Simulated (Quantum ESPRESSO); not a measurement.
# CdTe: band edges, effective masses and transport

Wanted: the gap, valleys, effective masses and constant-relaxation-time transport of CdTe.

Method: DFT PBEsol, scalar-relativistic, plane waves, GBRV ultrasoft pseudopotentials, in Quantum ESPRESSO 7.5.

### 1. Set-up

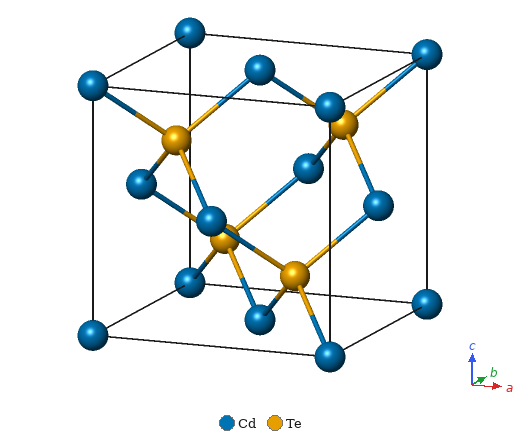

The starting structure, seen slightly off an axis (cadmium blue, tellurium orange). This picture shows the conventional cell, with its axes. Bonds to atoms that aren't drawn are left out. Some periodic images of atoms are drawn too.

### 2. A first look on a coarse mesh

A cheap first run: it tells metal from semiconductor and sets the mesh and the occupations of what follows.

Contents of probe.in:

```
&control
   calculation = 'scf'
   prefix = 'x'
   outdir = './tmp'
   pseudo_dir = './pseudo'
   tprnfor = .true.
   tstress = .true.
   verbosity = 'high'
/
&system
   ibrav = 0
   nat = 2
   ntyp = 2
   ecutwfc = 40.0
   ecutrho = 240.0
   occupations = 'smearing'
   smearing = 'gaussian'
   degauss = 0.01
/
&electrons
   conv_thr = 1.0d-07
   mixing_beta = 0.7
   electron_maxstep = 100
/
ATOMIC_SPECIES
 Cd    112.4140  Cd.upf
 Te    127.6000  Te.upf
CELL_PARAMETERS angstrom
     0.000000000    3.241000000    3.241000000
     3.241000000    0.000000000    3.241000000
     3.241000000    3.241000000    0.000000000
ATOMIC_POSITIONS crystal
 Cd     0.000000000   0.000000000   0.000000000
 Te     0.250000000   0.250000000   0.250000000
K_POINTS automatic
 6 6 6 0 0 0
```

Command:

```console
OMP_NUM_THREADS=1 mpirun -n 4 pw.x -nk 4 -in probe.in > probe.out
```

The program printed:

```text
Program PWSCF v.7.5

     This program is part of the open-source Quantum ESPRESSO suite
     for quantum simulation of materials; please cite
         "P. Giannozzi et al., J. Phys.:Condens. Matter 21 395502 (2009);
         "P. Giannozzi et al., J. Phys.:Condens. Matter 29 465901 (2017);
         "P. Giannozzi et al., J. Chem. Phys. 152 154105 (2020);
     in publications or presentations arising from this work. More details at

     Message from routine setup:
     using ibrav=0 with symmetry is DISCOURAGED, use correct ibrav instead

     G-vector sticks info
     --------------------
     sticks:   dense  smooth     PW     G-vecs:    dense   smooth      PW
     Sum        1237     835    253                28811    15665    2685

     Using Slab Decomposition

     bravais-lattice index     =            0
     lattice parameter (alat)  =       8.6615  a.u.
     unit-cell volume          =     459.4769 (a.u.)^3
     number of atoms/cell      =            2
     number of atomic types    =            2
     number of electrons       =        18.00
     number of Kohn-Sham states=           13
     kinetic-energy cutoff     =      40.0000  Ry
     charge density cutoff     =     240.0000  Ry
     scf convergence threshold =      1.0E-07
     mixing beta               =       0.7000
     number of iterations used =            8  plain     mixing
     Exchange-correlation= SLA  PW   PSX  PSC
                           (   1   4  10   8   0   0   0)

     celldm(1)=   8.661496  celldm(2)=   0.000000  celldm(3)=   0.000000
     celldm(4)=   0.000000  celldm(5)=   0.000000  celldm(6)=   0.000000

     crystal axes: (cart. coord. in units of alat)
               a(1) = (   0.000000   0.707107   0.707107 )
               a(2) = (   0.707107   0.000000   0.707107 )
               a(3) = (   0.707107   0.707107   0.000000 )

     reciprocal axes: (cart. coord. in units 2 pi/alat)
               b(1) = ( -0.707107  0.707107  0.707107 )
               b(2) = (  0.707107 -0.707107  0.707107 )
               b(3) = (  0.707107  0.707107 -0.707107 )

     PseudoPot. # 1 for Cd read from file:
     ./pseudo/Cd.upf
     Pseudo is Ultrasoft + core correction, Zval = 12.0
     Using radial grid of  889 points,  6 beta functions with:
                l(1) =   0
                l(2) =   0
                l(3) =   1
                l(4) =   1
                l(5) =   2
                l(6) =   2
     Q(r) pseudized with  6 coefficients,  rinner =    1.000   1.000   1.000
                                                       1.000   1.000

     PseudoPot. # 2 for Te read from file:
     ./pseudo/Te.upf
     Pseudo is Ultrasoft + core correction, Zval =  6.0
     Using radial grid of  891 points,  5 beta functions with:
                l(1) =   0
                l(2) =   0
                l(3) =   1
                l(4) =   1
                l(5) =   2
     Q(r) pseudized with  6 coefficients,  rinner =    1.800   1.800   1.800
                                                       1.800   1.800

     atomic species   valence    mass     pseudopotential
     Cd               12.00   112.41400     Cd( 1.00)
     Te                6.00   127.60000     Te( 1.00)

     24 Sym. Ops. (no inversion) found

                                    s                        frac. trans.

      isym =  1     identity

 cryst.   s( 1) = (     1          0          0      )
                  (     0          1          0      )
                  (     0          0          1      )

 cart.    s( 1) = (  1.0000000 -0.0000000  0.0000000 )
                  ( -0.0000000  1.0000000  0.0000000 )
                  ( -0.0000000  0.0000000  1.0000000 )

      isym =  2     180 deg rotation - cart. axis [0,0,1]

 cryst.   s( 2) = (     0          1         -1      )
                  (     1          0         -1      )
                  (     0          0         -1      )

 cart.    s( 2) = ( -1.0000000  0.0000000  0.0000000 )
                  (  0.0000000 -1.0000000  0.0000000 )
                  (  0.0000000 -0.0000000  1.0000000 )

      isym =  3     180 deg rotation - cart. axis [0,1,0]

 cryst.   s( 3) = (     0         -1          1      )
                  (     0         -1          0      )
                  (     1         -1          0      )

 cart.    s( 3) = ( -1.0000000 -0.0000000 -0.0000000 )
                  (  0.0000000  1.0000000 -0.0000000 )
                  (  0.0000000  0.0000000 -1.0000000 )

      isym =  4     180 deg rotation - cart. axis [1,0,0]

 cryst.   s( 4) = (    -1          0          0      )
                  (    -1          0          1      )
                  (    -1          1          0      )

 cart.    s( 4) = (  1.0000000  0.0000000 -0.0000000 )
                  ( -0.0000000 -1.0000000 -0.0000000 )
                  ( -0.0000000 -0.0000000 -1.0000000 )

      isym =  5     120 deg rotation - cart. axis [-1,-1,-1]

 cryst.   s( 5) = (     0          0          1      )
[...]
cart.    s( 5) = (  0.0000000  1.0000000 -0.0000000 )
[...]
isym =  6     120 deg rotation - cart. axis [-1,1,1]

 cryst.   s( 6) = (     1         -1          0      )
[...]
cart.    s( 6) = ( -0.0000000 -1.0000000 -0.0000000 )
[...]
isym =  7     120 deg rotation - cart. axis [1,1,-1]

 cryst.   s( 7) = (    -1          1          0      )
[...]
cart.    s( 7) = ( -0.0000000  1.0000000  0.0000000 )
[...]
isym =  8     120 deg rotation - cart. axis [1,-1,1]

 cryst.   s( 8) = (     0          0         -1      )
[...]
cart.    s( 8) = (  0.0000000 -1.0000000  0.0000000 )
[...]
isym =  9     120 deg rotation - cart. axis [1,1,1]

 cryst.   s( 9) = (     0          1          0      )
[...]
cart.    s( 9) = ( -0.0000000  0.0000000  1.0000000 )
[...]
isym = 10     120 deg rotation - cart. axis [-1,1,-1]

 cryst.   s(10) = (    -1          0          1      )
[...]
cart.    s(10) = (  0.0000000 -0.0000000  1.0000000 )
[...]
isym = 11     120 deg rotation - cart. axis [1,-1,-1]

 cryst.   s(11) = (     1          0         -1      )
[...]
cart.    s(11) = (  0.0000000  0.0000000 -1.0000000 )
[...]
isym = 12     120 deg rotation - cart. axis [-1,-1,1]

 cryst.   s(12) = (     0         -1          0      )
[...]
cart.    s(12) = ( -0.0000000 -0.0000000 -1.0000000 )
[...]
-6.0756  -3.1686  -3.1686  -3.1274  -2.9514  -2.9329   3.2386   4.4013
     4.4013   7.4444   8.6057  10.4920  10.4920

     occupation numbers
     1.0000   1.0000   1.0000   1.0000   1.0000   1.0000   1.0000   1.0000
     1.0000   0.0000   0.0000   0.0000   0.0000

          k = 0.3536 0.1179-0.1179 (  1971 PWs)   bands (ev):

    -5.9040  -3.1430  -3.1313  -2.9953  -2.9251  -2.8735   1.8482   3.8682
     3.9867   7.8035   8.9630  10.6446  11.0719

     occupation numbers
     1.0000   1.0000   1.0000   1.0000   1.0000   1.0000   1.0000   1.0000
     1.0000   0.0000   0.0000   0.0000   0.0000

          k =-0.2357-0.4714 0.4714 (  1962 PWs)   bands (ev):

    -5.7686  -3.1281  -3.1155  -2.9570  -2.9260  -2.5730   0.7484   3.3343
     3.9039   7.7039   9.6214  10.8849  11.5235

     occupation numbers
     1.0000   1.0000   1.0000   1.0000   1.0000   1.0000   1.0000   1.0000
     1.0000   0.0000   0.0000   0.0000   0.0000

          k =-0.1179-0.3536 0.3536 (  1960 PWs)   bands (ev):

    -5.8020  -3.1297  -3.1292  -2.9434  -2.9422  -2.6573   1.0164   3.1974
     4.2059   7.7629   9.8646  10.5843  11.2766

     occupation numbers
     1.0000   1.0000   1.0000   1.0000   1.0000   1.0000   1.0000   1.0000
     1.0000   0.0000   0.0000   0.0000   0.0000

          k = 0.0000-0.2357 0.2357 (  1957 PWs)   bands (ev):

[...]
occupation numbers
[...]
k = 0.4714 0.0000-0.0000 (  1980 PWs)   bands (ev):

[...]
occupation numbers
[...]
k =-0.1179-0.5893 0.5893 (  1965 PWs)   bands (ev):

[...]
occupation numbers
[...]
k =-0.0000-0.4714 0.4714 (  1963 PWs)   bands (ev):

[...]
occupation numbers
[...]
k =-0.7071 0.0000 0.0000 (  1964 PWs)   bands (ev):

    -5.6726  -3.0505  -3.0383  -3.0383  -2.9040  -2.4643   0.6600   3.1259
     3.1259   7.4872   7.5822  13.7260  14.1736

     occupation numbers
     1.0000   1.0000   1.0000   1.0000   1.0000   1.0000   1.0000   1.0000
     1.0000   0.0000   0.0000   0.0000   0.0000

          k =-0.2357-0.4714 0.7071 (  1961 PWs)   bands (ev):

    -5.7702  -3.1092  -3.1008  -2.9843  -2.9251  -2.6348   1.1847   2.9074
     3.6761   8.5173   9.0607  10.2146  12.3942

     occupation numbers
     1.0000   1.0000   1.0000   1.0000   1.0000   1.0000   1.0000   1.0000
     1.0000   0.0000   0.0000   0.0000   0.0000

          k =-0.1179-0.3536 0.5893 (  1962 PWs)   bands (ev):

    -5.7054  -3.1015  -3.0854  -2.9662  -2.9347  -2.4444   0.7876   2.5899
     3.3886   8.6503   9.5354  10.6867  12.2588

     occupation numbers
     1.0000   1.0000   1.0000   1.0000   1.0000   1.0000   1.0000   1.0000
     1.0000   0.0000   0.0000   0.0000   0.0000

          k =-0.7071 0.2357 0.0000 (  1948 PWs)   bands (ev):

    -5.6738  -3.0716  -3.0712  -2.9904  -2.9236  -2.3977   0.7444   2.7734
     2.8524   8.6464   8.6948  11.6571  11.9002

     occupation numbers
     1.0000   1.0000   1.0000   1.0000   1.0000   1.0000   1.0000   1.0000
     1.0000   0.0000   0.0000   0.0000   0.0000

     the Fermi energy is     5.3597 ev

!    total energy              =    -140.97452539 Ry
     estimated scf accuracy    <       0.00000010 Ry
     smearing contrib. (-TS)   =      -0.00000031 Ry
     internal energy E=F+TS    =    -140.97452508 Ry

     The total energy is F=E-TS. E is the sum of the following terms:
     one-electron contribution =     -46.48481571 Ry
     hartree contribution      =      35.71222066 Ry
     xc contribution           =     -53.40070307 Ry
     ewald contribution        =     -76.80122696 Ry

     convergence has been achieved in   8 iterations

     negative rho (up, down):  2.241E-02 0.000E+00

     Forces acting on atoms (cartesian axes, Ry/au):

     atom    1 type  1   force =    -0.00000000    0.00000000    0.00000000
     atom    2 type  2   force =     0.00000000   -0.00000000   -0.00000000
     The non-local contrib.  to forces
     atom    1 type  1   force =     0.00000000   -0.00000000    0.00000000
     atom    2 type  2   force =    -0.00000000   -0.00000000    0.00000000
     The ionic contribution  to forces
     atom    1 type  1   force =    -0.00000000   -0.00000000   -0.00000000
     atom    2 type  2   force =    -0.00000000    0.00000000   -0.00000000
     The local contribution  to forces
     atom    1 type  1   force =    -0.00000000   -0.00000000   -0.00000000
     atom    2 type  2   force =     0.00000000    0.00000000   -0.00000000
     The core correction contribution to forces
     atom    1 type  1   force =     0.00000000   -0.00000000    0.00000000
     atom    2 type  2   force =    -0.00000000   -0.00000000    0.00000000
     The Hubbard contrib.    to forces
     atom    1 type  1   force =     0.00000000    0.00000000    0.00000000
     atom    2 type  2   force =     0.00000000    0.00000000    0.00000000
     The SCF correction term to forces
     atom    1 type  1   force =     0.00000000    0.00000000   -0.00000000
     atom    2 type  2   force =     0.00000000   -0.00000000   -0.00000000

     Total force =     0.000000     Total SCF correction =     0.000000

     Computing stress (Cartesian axis) and pressure

     negative rho (up, down):  2.241E-02 0.000E+00
          total   stress  (Ry/bohr**3)                   (kbar)     P=        1.31
   0.00000892   0.00000000   0.00000000            1.31        0.00        0.00
   0.00000000   0.00000892   0.00000000            0.00        1.31        0.00
   0.00000000   0.00000000   0.00000892            0.00        0.00        1.31

     kinetic stress (kbar)   6944.08     -0.00     -0.00
                               -0.00   6944.08      0.00
                               -0.00      0.00   6944.08

     local   stress (kbar)   3939.93     -0.00      0.00
                               -0.00   3939.93      0.00
                                0.00      0.00   3939.93

     nonloc. stress (kbar)  -3597.33     -0.00      0.00
                               -0.00  -3597.33      0.00
                                0.00      0.00  -3597.33

     hartree stress (kbar)   3811.18     -0.00     -0.00
                               -0.00   3811.18      0.00
                               -0.00      0.00   3811.18

     exc-cor stress (kbar)   8469.35      0.00     -0.00
                                0.00   8469.35     -0.00
                               -0.00     -0.00   8469.35

     corecor stress (kbar) -11369.72      0.00      0.00
                                0.00 -11369.72      0.00
                                0.00      0.00 -11369.72

     ewald   stress (kbar)  -8196.17      0.00      0.00
                                0.00  -8196.17      0.00
                                0.00      0.00  -8196.17

     hubbard stress (kbar)      0.00      0.00      0.00
                                0.00      0.00      0.00
                                0.00      0.00      0.00

     DFT-D   stress (kbar)      0.00      0.00      0.00
[...]
XDM     stress (kbar)      0.00      0.00      0.00
[...]
dft-nl  stress (kbar)      0.00      0.00      0.00
                                0.00      0.00      0.00
                                0.00      0.00      0.00

     TS-vdW  stress (kbar)      0.00      0.00      0.00
                                0.00      0.00      0.00
                                0.00      0.00      0.00

     MDB     stress (kbar)      0.00      0.00      0.00
                                0.00      0.00      0.00
                                0.00      0.00      0.00

     3D-RISM stress (kbar)      0.00      0.00      0.00
                                0.00      0.00      0.00
                                0.00      0.00      0.00

     Writing all to output data dir ./tmp/x.save/ :
     XML data file, charge density, pseudopotentials, collected wavefunctions

   JOB DONE.
```

Run time: 4 s. Hardware: 4 MPI ranks of Arm Neoverse V1, shared host; peak memory 0.08 GiB; 16 s of CPU time.

This step gave:

```
free energy                  : -1918.0561 eV
energy per atom              : -959.0281 eV
volume per atom              : 34.04 Å³
pressure                     : 0.131 GPa
gap on the ground-state mesh : 0.6478 eV
```

The cell starts near rest (0.1 GPa), and the mesh shows a gap of 0.65 eV.

(Continued in part 2 of 6.)

[Launcher and loader lines and one remark on files are left out of these logs.]

[Logs are printed without paths, hosts, clocks, repeated set-up lines and the standing remarks that a program may print on its own settings, such as how far it seeks lower states.]

[Hosts, paths, dates, database ids (printed as entryN), source tags and the programs' standing remarks are cut or masked in the printed files.]
